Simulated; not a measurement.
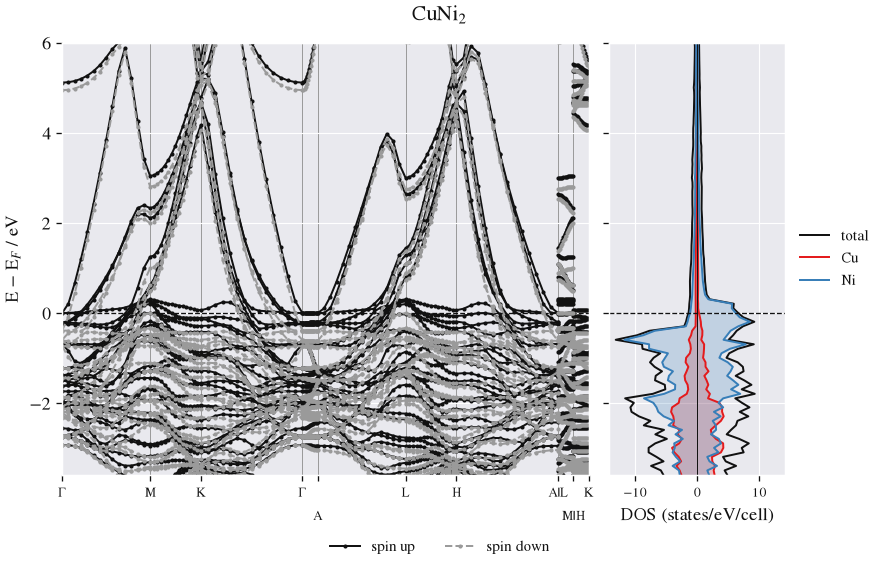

Band structure and density of states. Energies are counted from the Fermi level. The partial curves are projected on Löwdin-orthogonalised atomic shells; they sum to less than the total at higher energies, where shells without a projector contribute. Spin-down states are drawn negative.

### What lattice type does the k path imply?

A hexagonal (primitive) lattice: the path Γ–M–K–Γ–A–L–H–A|L–M|H–K runs through the special points of its Brillouin zone.

The input:

```
crystal:
  lattice:
    - [2.4995946361, 0.0, 0.0]
    - [-1.249797318, 2.1647124541, 0.0]
    - [0.0, 0.0, 12.4326878746]
  atoms:
    - { symbol: Cu, position: [0.3333333333, 0.6666666667, 0.1678935245] }
    - { symbol: Cu, position: [0.3333333333, 0.6666666667, 0.8321064755] }
    - { symbol: Ni, position: [0.3333333333, 0.6666666667, 0.5], spin: -0.75 }
    - { symbol: Ni, position: [0.6666666667, 0.3333333333, 0.3370102939], spin: -0.55 }
    - { symbol: Ni, position: [0.6666666667, 0.3333333333, 0.6629897061], spin: -0.55 }
    - { symbol: Ni, position: [0.6666666667, 0.3333333333, 0.0], spin: -0.19 }
basis:
  ecutwfc: 420
kpoints:
  mp_grid: { grid: [18, 18, 4] }
  band_path:
    path:
      - [[0.0, 0.0, 0.0], [0.5, 0.0, 0.0], [0.33333333, 0.33333333, 0.0], [0.0, 0.0, 0.0], [0.0, 0.0, 0.5], [0.5, 0.0, 0.5], [0.33333333, 0.33333333, 0.5], [0.0, 0.0, 0.5]]
      - [[0.5, 0.0, 0.5], [0.5, 0.0, 0.0]]
      - [[0.33333333, 0.33333333, 0.5], [0.33333333, 0.33333333, 0.0]]
    npoints: 14
hamiltonian:
  xc: pbe
scf:
  occupations: { method: gaussian, width: 0.1 }
  n_extra_bands: 15
output:
  forces: true
  stress: true
  eigenvalues: true
  populations: true
  dos: { projected: true, de: 0.02, nscf_kmesh: { grid: [22, 22, 5] } }
  bader: true
  write_density: true
  write_potential: true
  elf: true
  volumetric_format: npy
magnetization:
  spin_polarized: true
checkpoint:
  read: start.run
  write: ck
  compress: false
  write_wavefunctions: false
  write_every: 100000
```

Run as:
```bash
dft run input.yaml --threads 4 --pin off --max-ram 8192MiB --backend cpu --events-out ev --progress --plain --runs-dir out
```

### Does this material conduct, going by its bands?

A metal: bands cross the Fermi level along this path.

### What do the unequal spin channels mean for the moment?

The two spin channels differ: the cell has a net moment of 1.7 μB, with spin down in the majority.

The structure is an invented one, so it need not be a known or stable phase.

The run behind this (6 atoms in its input, 2 SCF iterations) took 2 min (wall time) on 4 threads of Arm Neoverse V1, with a peak memory of 0.97 GiB. The host was shared with other jobs. The program was a development build.
